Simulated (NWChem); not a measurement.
## Energy and gradient calculation, with input and output: GeH₄O₂

GeH₄O₂, SMILES [OH][GeH2][OH], computed with PBE0/def2-SVP, RKS (NWChem 7.3.0).

The geometry comes from this level: PBE0-D4/def2-TZVP.

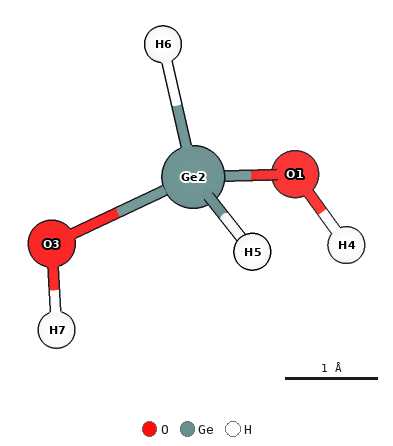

Figure 1. The structure as given in the input (ball-and-stick view, seen at a tilt; atoms are numbered from 1 in the order of the input). Sticks mark near contacts.

### Input
```python
from ase import Atoms
from ase.calculators.nwchem import NWChem

mol = Atoms(['O', 'Ge', 'O', 'H', 'H', 'H', 'H'], positions=[
    [-1.491300, -0.416000, -0.173900],
    [0.023500, 0.377000, 0.305300],
    [1.347400, -0.798900, 0.400600],
    [-1.634900, -0.418700, -1.122100],
    [0.363400, 1.460500, -0.739100],
    [-0.172500, 0.863100, 1.737300],
    [1.625600, -1.135200, -0.453800],
])

calc = NWChem(
    label='job',
    theory='dft',
    memory='2200 mb',
    basis='def2-SVP',
    basispar='spherical bse',
    dft={'xc': 'pbe0', 'mult': '1', 'grid': 'xfine', 'convergence': 'energy 1e-08', 'iterations': '100', 'mulliken': None},
)
mol.calc = calc

forces = mol.get_forces()
print("Total energy (eV):", round(mol.get_potential_energy(), 6))
print("forces (eV/A):")
for s, f in zip(mol.symbols, forces):
    print(f"{s:2s} {f[0]:10.5f} {f[1]:10.5f} {f[2]:10.5f}")
print("dipole (e A):", mol.get_dipole_moment().round(4))
```

### File job.nwi
```
title "job"

permanent_dir job

scratch_dir job

start job

geometry units angstrom nocenter noautosym noautoz
  O  -1.4913000000000001e+00 -4.1599999999999998e-01 -1.7390000000000000e-01
  Ge 2.3500000000000000e-02 3.7700000000000000e-01 3.0530000000000002e-01
  O  1.3473999999999999e+00 -7.9890000000000005e-01 4.0060000000000001e-01
  H  -1.6349000000000000e+00 -4.1870000000000002e-01 -1.1221000000000001e+00
  H  3.6340000000000000e-01 1.4604999999999999e+00 -7.3909999999999998e-01
  H  -1.7249999999999999e-01 8.6309999999999998e-01 1.7373000000000001e+00
  H  1.6255999999999999e+00 -1.1352000000000000e+00 -4.5379999999999998e-01
end

memory 2200 mb

basis spherical bse noprint
   * library def2-SVP
end

dft
  xc pbe0
  mult 1
  grid xfine
  convergence energy 1e-08
  iterations 100
  mulliken
end

task dft gradient
```

Run as:
```bash
export ASE_NWCHEM_COMMAND="nwchem PREFIX.nwi > PREFIX.nwo"
python run.py
```

### What the program printed
```
Total energy (eV): -60656.483662
forces (eV/A):
O    -0.00231    0.01532    0.16429
Ge   -0.01070   -0.03013    0.01615
O    -0.01409    0.05379    0.15349
H    -0.03132   -0.01666   -0.17694
H     0.00442    0.04242   -0.01152
H     0.00334    0.00740    0.00262
H     0.05065   -0.07215   -0.14804
dipole (e A): [ 0.068   0.1762 -0.5273]
```

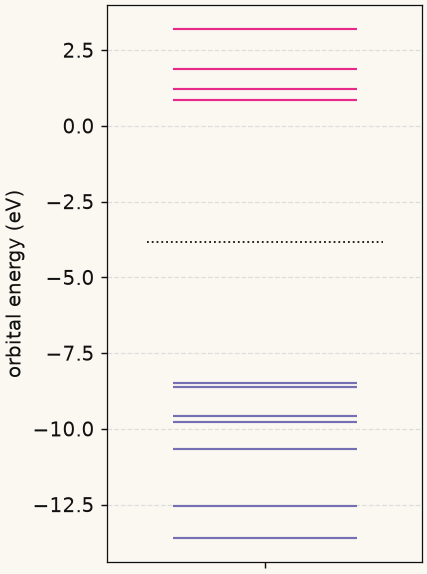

Figure 2. Orbital energies near the frontier; the dotted line parts filled from empty levels, and levels within 0.02 eV of each other stand side by side. Highest filled −8.50 eV, lowest empty 0.84 eV, 9.34 eV apart.

### Results in brief

```json
{"quantity": "outcome", "value": "converged"}
{"quantity": "total energy", "value": "−2229.084678 hartree"}
{"quantity": "basis functions", "value": "80"}
{"quantity": "largest force", "value": "0.180 eV/Å"}
{"quantity": "HOMO", "value": "−8.50 eV"}
{"quantity": "LUMO", "value": "0.84 eV"}
{"quantity": "dipole moment", "value": "2.69 D"}
{"quantity": "hardware", "value": "1 thread of Intel Xeon (Sapphire Rapids), 16 GiB of memory available, shared host"}
{"quantity": "wall time", "value": "32 s"}
{"quantity": "peak memory", "value": "0.13 GiB"}
```
